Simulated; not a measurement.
# YSb3: one candidate structure

Where does YSb3 go from the start given, Ni3Sn (D0_19) type (P6_3/mmc, No. 194)?

Program: an electronic-structure code. Level of theory: DFT PBE, scalar-relativistic, plane waves, PAW. These are calculated values, not measurements.

## Step 1: The system as given

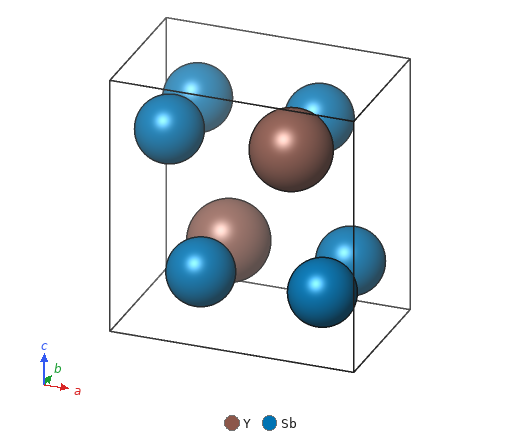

The starting structure, seen slightly off an axis (yttrium brown, antimony blue).

Structure file:

```xyz
8
Lattice="6.8537 0.0000 0.0000 -3.4269 5.9355 0.0000 0.0000 0.0000 5.5012" Properties=species:S:1:pos:R:3 pbc="T T T"
Y     0.0000    3.9570    1.3753
Y     3.4269    1.9785    4.1259
Sb    3.4269    3.9531    1.3753
Sb   -1.7100    4.9443    4.1259
Sb    1.7169    0.9912    1.3753
Sb    0.0000    1.9825    4.1259
Sb    5.1369    0.9912    1.3753
Sb    1.7100    4.9443    4.1259
```

## Step 2: A first look at the start

The input, input.yaml:

```yaml
crystal:
  lattice:
    - [6.8537378498, 0.0, 0.0]
    - [-3.4268689249, 5.9355110888, 0.0]
    - [0.0, 0.0, 5.5011821035]
  atoms:
    - { symbol: "Y", position: [0.3333333333, 0.6666666667, 0.25] }
    - { symbol: "Y", position: [0.6666666667, 0.3333333333, 0.75] }
    - { symbol: Sb, position: [0.833, 0.666, 0.25] }
    - { symbol: Sb, position: [0.167, 0.833, 0.75] }
    - { symbol: Sb, position: [0.334, 0.167, 0.25] }
    - { symbol: Sb, position: [0.167, 0.334, 0.75] }
    - { symbol: Sb, position: [0.833, 0.167, 0.25] }
    - { symbol: Sb, position: [0.666, 0.833, 0.75] }
basis:
  ecutwfc: 420
kpoints:
  mp_grid: { grid: [3, 3, 4] }
hamiltonian:
  xc: pbe
scf:
  occupations: { method: gaussian, width: 0.1 }
  lower_state_search: "off"
output:
  forces: true
  stress: true
  eigenvalues: true
```

Command:

```console
$ dft run input.yaml --threads 1 --pin off --max-ram 2560MiB --backend cpu --events-out ev --progress --plain --runs-dir out
```

What it wrote, shortened:

```text
[...]
SCF converged after 6 iterations
Free energy (F): -46606.717725 eV
[...]
E sigma→0 (E₀):  -46606.692665 eV
Entropy (-TS):   -0.050120 eV (-6.265 meV/atom)
Fermi energy:    11.212999 eV
[...]
--- Forces (eV/Å), atoms counted from 1 ---
  atom   1  Y      0.00000000     0.00000000     0.00000000
  atom   2  Y     -0.00000000    -0.00000000     0.00000000
  atom   3  Sb     0.00000000    -0.39344992     0.00000000
  atom   4  Sb     0.34073763    -0.19672496     0.00000000
  atom   5  Sb     0.34073763     0.19672496     0.00000000
  atom   6  Sb     0.00000000     0.39344992     0.00000000
  atom   7  Sb    -0.34073763     0.19672496     0.00000000
  atom   8  Sb    -0.34073763    -0.19672496     0.00000000
[...]
--- Stress (GPa, compression-positive) ---
       -2.955759       0.000000       0.000000
        0.000000      -2.955759       0.000000
        0.000000       0.000000       2.201334
  P = ⅓ Tr σ = -1.2367 GPa (-12.367 kbar)
--- Band table (eV; the first three rows and the last of 9) ---
[...]
```

Run time: 8.8 s. Hardware: 1 thread of Arm Neoverse V1, shared host; peak memory 0.49 GiB.

The probe gives pressure -1.2 GPa, largest force 0.39 eV/Å, gap on this mesh none (metal). By this gap the next run takes a mesh of 6×6×8.

[end of part 1 of 3]
